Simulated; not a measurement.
# Calculations on Si2H4F4

Part 1: Relaxation

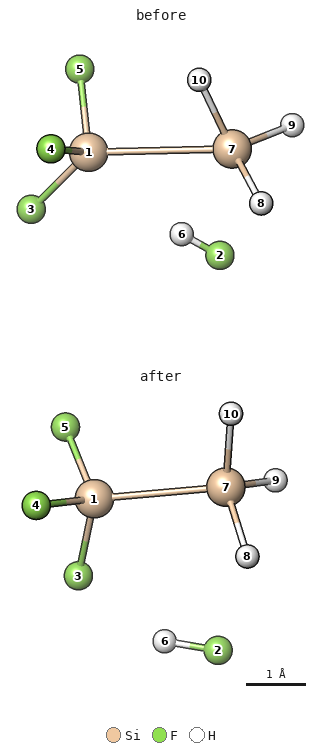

The structure of Si2H4F4 (started from a transition state, displaced along its imaginary mode) before (top) and after (bottom) a relaxation, at one scale.

The picture is a ball-and-stick view, seen at a tilt.

Level of theory: RKS PBE0-D4/def2-TZVP.

Input
```yaml
crystal:
  periodic: [false, false, false]
  atoms:
    - {symbol: Si, position_ang: [-0.905714, -0.929054, -0.018683]}
    - {symbol: F, position_ang: [1.928554, -0.425231, -0.371971]}
    - {symbol: F, position_ang: [-0.644332, -2.491203, -0.309354]}
    - {symbol: F, position_ang: [-1.591944, -0.895080, 1.397435]}
    - {symbol: F, position_ang: [-1.951168, -0.498816, -1.124651]}
    - {symbol: H, position_ang: [1.222455, -0.668758, -0.254267]}
    - {symbol: Si, position_ang: [0.486736, 1.149792, 0.111829]}
    - {symbol: H, position_ang: [1.319771, 1.370149, 1.329175]}
    - {symbol: H, position_ang: [0.990499, 1.805452, -1.124756]}
    - {symbol: H, position_ang: [-0.854757, 1.582749, 0.365143]}
basis:
  gaussian: {orbitals: def2-TZVP}
hamiltonian: {xc: pbe0, dispersion: d4}
relax: {f_tol: 0.005, max_steps: 200}
```

Launched with:
```bash
dft run in.yaml --threads 8 --pin off --events-out ev --progress --plain --max-ram 19148MiB
```

Summarise the run.

Answer. After 12 geometry steps the energy has fallen by 289.4 kJ/mol. Largest force component: 20 eV/Å at the start, 0.001 eV/Å at the end. The largest move after the best rigid fit is that of H6, 1.02 Å. Largest moves by element: H 1.02 Å, F 0.82 Å, Si 0.46 Å. Some distances before and after: H6–Si7 1.996 → 3.396 Å, F2–Si7 2.189 → 3.300 Å, Si1–H6 2.157 → 2.973 Å, Si1–Si7 2.506 → 2.330 Å. Bond angles that change, for instance: Si1–Si7–H10 74.9° → 106.2°, F3–Si1–Si7 136.4° → 112.6°, F4–Si1–Si7 100.2° → 112.7°.

Part 2: Relaxation

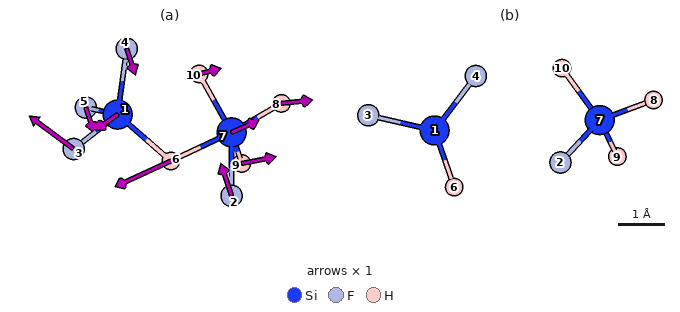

The structure of Si2H4F4 (started from a transition state, displaced along its imaginary mode) before (left) and after (right) a relaxation, at one scale. The purple arrows give the displacements, at their true length.

The picture is a ball-and-stick view, seen at a tilt.

These are results of RKS PBE0-D4/def2-TZVP, not measurements. Settings: force threshold 0.005 eV/Å; at most 200 steps.

Summarise the run.

Answer. H6 moves most after the best rigid fit: 1.69 Å. Largest moves by element: H 1.69 Å, F 1.25 Å, Si 0.82 Å. Among the contacts that change: H6–Si7 1.777 → 4.283 Å, Si1–Si7 2.703 → 4.081 Å, Si1–H6 1.568 → 1.458 Å, Si7–H10 1.578 → 1.479 Å. Bonds break, among them: H6–Si7 (1.78 → 4.28 Å). Bond angles that change, for instance: F2–Si7–H10 150.9° → 108.2°, F3–Si1–H6 96.4° → 109.9°, F2–Si7–H8 95.2° → 107.7°. After 18 geometry steps the energy has fallen by 50.1 kcal/mol. The largest force component goes from 1.9 to 0.0014 eV/Å.

Part 3: Path

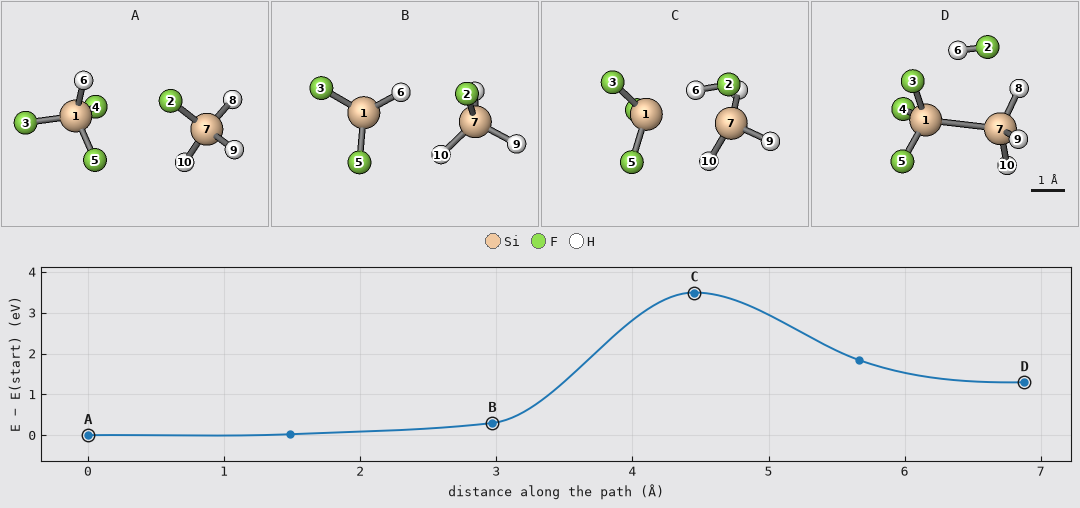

NEB run on Si$_{2}$H$_{4}$F$_{4}$, made up at the start of SiHF3 and SiH₃F. Images are numbered from 0 (start) to 5 (end). Frames A to D are images 0, 2, 3, 5. The picture is a ball-and-stick view, seen from a free direction.

Theory: RKS BHLYP-D4/def2-SVP. Settings: 4 movable images; climbing image.

> What happens along the path, and what is the barrier?

Forward barrier 3.49 eV, backward barrier 2.20 eV, with image 3 at the top; the reaction energy is +1.30 eV. Breaking: F2–Si7 (1.61 → 1.94 at the top → 3.30 Å), Si1–H6 (1.46 → 1.90 at the top → 2.97 Å). Forming: F2–H6 (2.81 → 1.07 at the top → 0.93 Å), Si1–Si7 (4.08 → 2.67 at the top → 2.33 Å). The band converged in 30 iterations. The largest component of the band force went from 5.7 to 0.048 eV/Å. The climbing image converged on the top of the path. The largest force component is 0.97 eV/Å at the start and 0.58 eV/Å at the end; unless such forces sit on atoms held in place, that end is no minimum, and the barrier measured from it can be far off.

Limits of the set-up: the start holds two separate molecules, 2.8 Å apart at their closest, whose relative position is a soft coordinate.

The run took 3.4 min on 8 threads of Arm Neoverse N1, on a shared host.
